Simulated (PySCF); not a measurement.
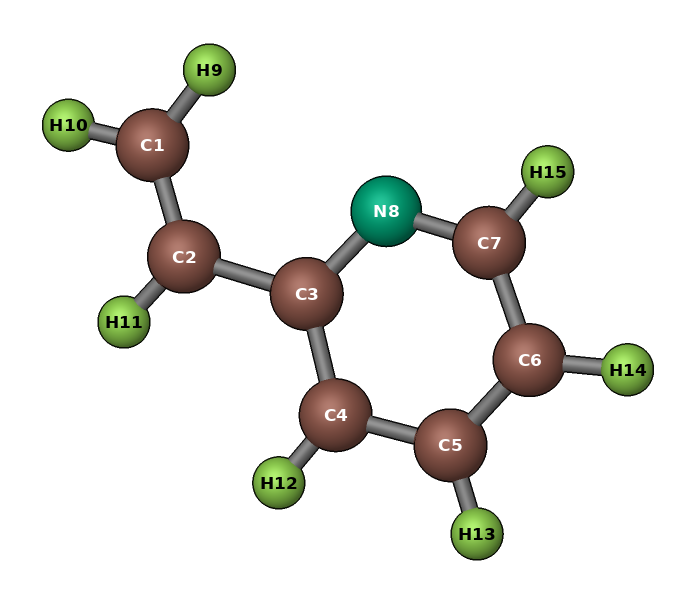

Geometry: a frame of a GFN2-xTB molecular-dynamics simulation, not a minimum. Method: GIAO PBE0/pcSseg-1 NMR shielding, non-relativistic, gas phase (PySCF 2.14.0). Principal shieldings σ11 ≤ σ22 ≤ σ33, span Ω = σ33 − σ11, skew κ = 3(σiso − σ22)/Ω.

Give the shielding tensors of the C atoms.

```
atom    σ11   σ22    σ33  σiso      Ω      κ
  C1  −59.9  58.9  179.4  59.5  239.3   0.01
  C2  −72.5  60.3  145.6  44.5  218.1  −0.22
  C3  −68.3   1.9  148.7  27.4  216.9   0.35
  C4  −42.3  53.4  177.9  63.0  220.2   0.13
  C5  −66.4  23.6  185.6  47.6  252.0   0.29
  C6  −63.5  57.5  170.6  54.9  234.1  −0.03
  C7  −80.5  21.4  147.4  29.4  227.8   0.11
```

Shieldings and span in ppm.

Timing: the PBE0/pcSseg-1 NMR shielding run behind this (15 atoms in its input) took 57 s of wall time on one thread (processor not recorded).
